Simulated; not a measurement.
# NbN/Be₂C/NbN, plane by plane

A film of Be₂C between NbN on both sides, with empty space beyond the electrodes. The picture shows the structure after relaxing the atoms with PBE.

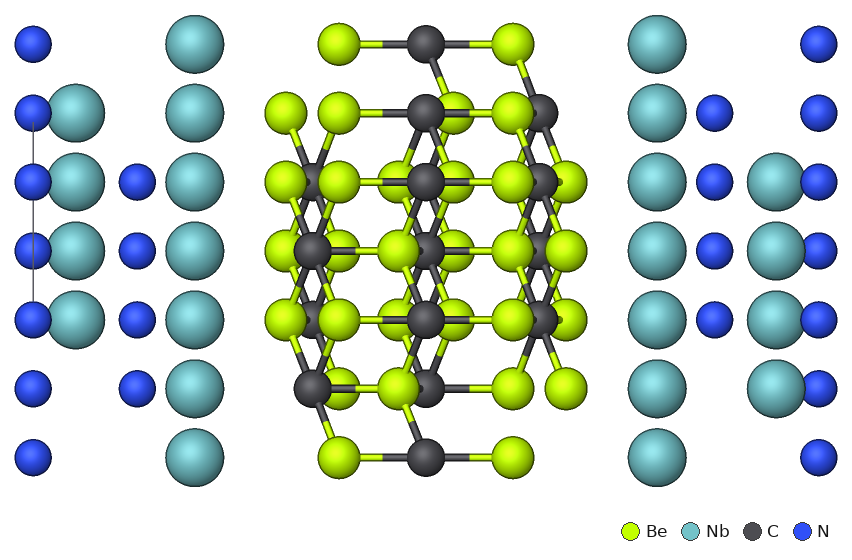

Be₂C has the fluorite structure here. Left to right the picture shows four planes of NbN, nine planes that each hold Be or C, and four planes of NbN. From its first to its last plane the Be₂C film measures 6.22 Å. On both sides the electrode's nearest plane stands 2.03 Å away. To share one net in the plane, the materials are stretched (+) or compressed (−) along the interface: NbN by −2.0 %.

```
plane  atoms  distance to the next (Å)
    1    1 N                      0.95
    2   1 Nb                      1.37
    3    1 N                      1.28
    4   1 Nb                      2.03
    5   1 Be                      0.60
    6    1 C                      0.58
    7   1 Be                      1.32
    8   1 Be                      0.61
    9    1 C                      0.61
   10   1 Be                      1.32
   11   1 Be                      0.58
   12    1 C                      0.60
   13   1 Be                      2.03
   14   1 Nb                      1.28
   15    1 N                      1.37
   16   1 Nb                      0.95
   17    1 N
```

Run time: 18 s on 4 threads of Arm Neoverse V1, shared host (relaxation of atoms, PBE, Be6Nb4C3N4, 17 atoms, k-mesh 8×8×1, cutoff 420 eV).
